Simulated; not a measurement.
# Vibrational modes of MgH₂

MgH₂, trigonal, space group P3̄m1 (No. 164); a = 2.950 Å and c = 4.185 Å. The arrows show how the atoms move in two of the vibrations at the zone centre; half a period later all arrows turn round. Modes computed with LDA by linear response (a plane-wave cutoff of 1143 eV and 9 × 9 × 6 k-points).

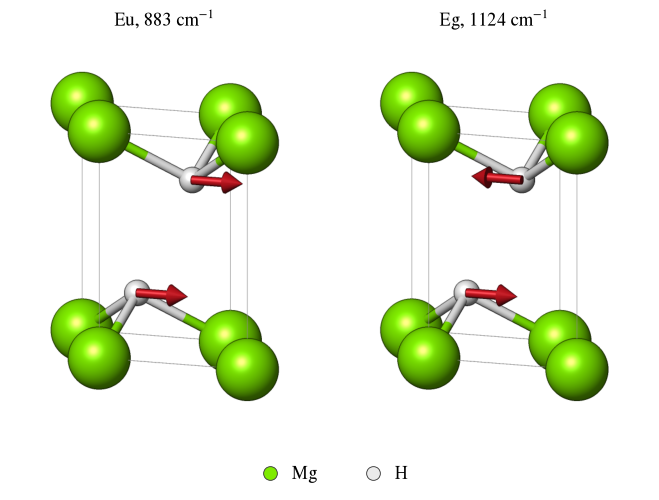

- The Eu mode at 883 cm⁻¹ is twofold, so the motion can also point elsewhere; in it H has 92 % of the kinetic energy. It absorbs infrared light.
- The Eg mode at 1124 cm⁻¹ is twofold, so the motion can also point elsewhere; in it only H atoms move. It is seen in Raman scattering.
- For polar vibrations these are the transverse frequencies; the longitudinal partner, which the crystal's own electric field lifts, lies higher.

The structure was drawn up for calculations; no measured crystal of this kind stands behind it.

Measured cost: 4.1 min on 4 threads of Arm Neoverse V1, shared host (DFPT phonons and Raman tensors, LDA, MgH2, 3 atoms, k-mesh 9×9×6, cutoff 1142.9 eV).
